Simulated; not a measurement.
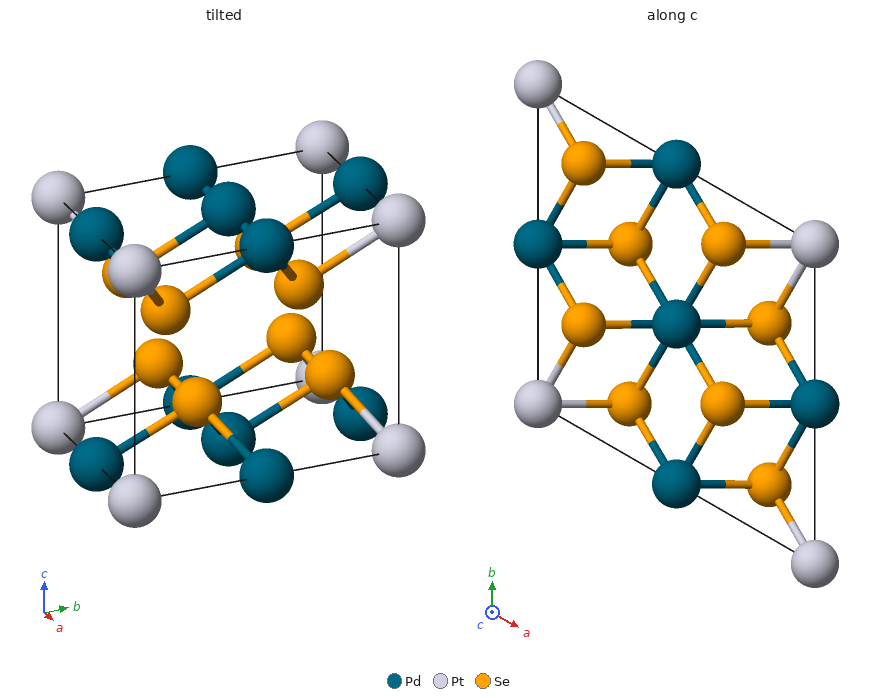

The figure gives a ball-and-stick picture of the atoms, viewed slightly off an axis and along the c axis. Lines trace the edges of the conventional unit cell.

Pd₃PtSe₈, space group P-3m1 (No. 164), a = 7.601 Å, b = 7.601 Å, c = 5.008 Å, α = 90.00°, β = 90.00°, γ = 120.00°. The initial geometry was a structure type filled with these elements by a generator (whether the compound takes this form wasn't checked). Earlier steps of the study may have refined or changed the cell and positions. A calculation with the program used it as input.

This one geometry was computed with an electronic-structure code (DFT, plane waves, PAW) at three levels of theory: r2SCAN, PBEsol and PBE.

Question: Which level gives the highest pressure at this volume, and what does that say about its equilibrium volume?

Answer: Highest: PBE (0.0 GPa), which points to the largest equilibrium volume. Lowest, with the smallest volume: PBEsol (-4.8 GPa). Levels within 0.5 GPa of each other can't be told apart.

Question: How does the band gap change with the level of theory?

Answer: All levels give a metal.

Question: Collect the results in a table.

Answer:
| level | cutoff (eV) | k-mesh of the run's cell | gap (eV) | pressure (GPa) |
| --- | --- | --- | --- | --- |
| r2SCAN | 500 | 6×6×8 | metal | -2.0 |
| PBEsol | 420 | 6×6×8 | metal | -4.8 |
| PBE | 420 | 6×6×8 | metal | 0.0 |

Gaps are taken on the k-mesh, the band path or extra points of each run.

Wall time of the runs with 12 atoms in the input: PBE single point, 7 min; PBEsol single point, 7.3 min; r2SCAN single point, 12 min. They ran on one thread of AMD EPYC (Zen 3). Launch command: `dft run input.yaml --threads 1 --pin off --max-ram 2560MiB --backend cpu --events-out ev --progress --plain --runs-dir out`. This isn't a like-for-like benchmark. The hosts were shared with other jobs. The program was a development build.
